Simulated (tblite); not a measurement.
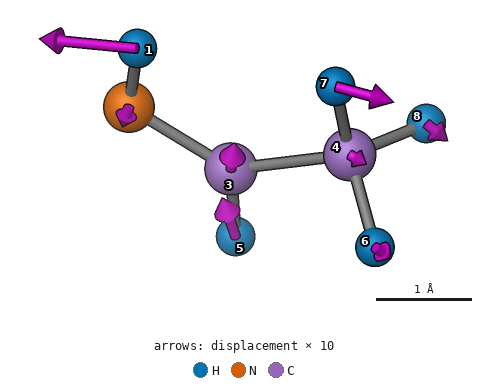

A relaxation of C₂H₅N. The starting structure is drawn; purple arrows show the displacements, magnified 10 times. The two geometries are superimposed by the best rigid fit.

A ball-and-stick model, seen from a free direction.

The calculation used GFN2-xTB geometry optimisation, gas phase in tblite. 

Atoms of which element are displaced furthest, and by how much?

Hydrogen: up to 0.12 Å, against 0.04 Å for carbon.

Describe the change and its energy.

An H atom moves most after the best rigid fit: 0.12 Å. Largest moves by element: H 0.12 Å, C 0.04 Å, N 0.03 Å. Near-neighbour distances that change, for instance: C–N 1.275 → 1.252 Å, C–H 1.105 → 1.088 Å, C–H 1.078 → 1.089 Å, H–N 1.031 → 1.021 Å. Among the angles between lasting bonds that change: N–C–C 123.7° → 128.5°, N–C–H 120.0° → 116.1°, H–N–C 111.9° → 114.8°. After 19 geometry steps the energy has fallen by 6.16 kJ/mol.

Time and hardware: the GFN2-xTB geometry optimisation behind this (8 atoms in its input) took 0.04 s on one thread of Arm Neoverse V2, with a peak memory of 0.18 GiB. The host was shared with other jobs.
